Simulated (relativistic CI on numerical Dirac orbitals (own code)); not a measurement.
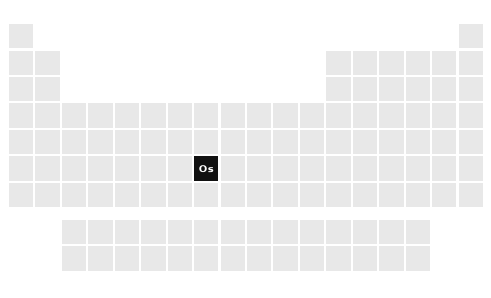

*The place of osmium in the periodic table.*

# Run report: Os²⁺, relativistic CI calculation

- system: Os²⁺.
- method: Dirac-Coulomb-Breit CI, KLI orbitals optimised for each configuration, model QED (radiative potential, 1s self-energy scaled to tabulated hydrogen-like ionisation energies), numerical settings as typed (relativistic CI on numerical Dirac orbitals, in-house)

**Input file**
```
atom Os  Z=76  charge=3  electrons=73
nucleus A=192  rms_radius_fm=5.4126
hamiltonian dirac-coulomb  breit=on  qed=on  c_scale=1
orbitals kli  potential=per-configuration
slater_scale 1
correlation none
mixing on
grid step=0.0125 r_max=86.5
scf mixing=0.4 start=green max_iterations=82 tolerance=2e-08 node_fill=0.05
configurations
  [Xe] 4f14 5d6
  [Xe] 4f14 5d5 6s
  [Xe] 4f14 5d4 6s2
  [Xe] 4f14 5d5 6p
end
```

Hardware: 1 CPU thread, shared host.

Launched within a batch (the task file carries these settings):
```bash
python <driver script> task.json out
```

The program writes its results to a structured record and prints no log; tables and figures of this report are taken from that record.

**Outcome**

```tsv
quantity	value
outcome	refused by the program
```

**What went wrong**

This input holds a deliberate fault: charge. The program refused the input; the driver noted: configuration [Xe] 4f14 5d6 has 74 electrons, the ion has 73.
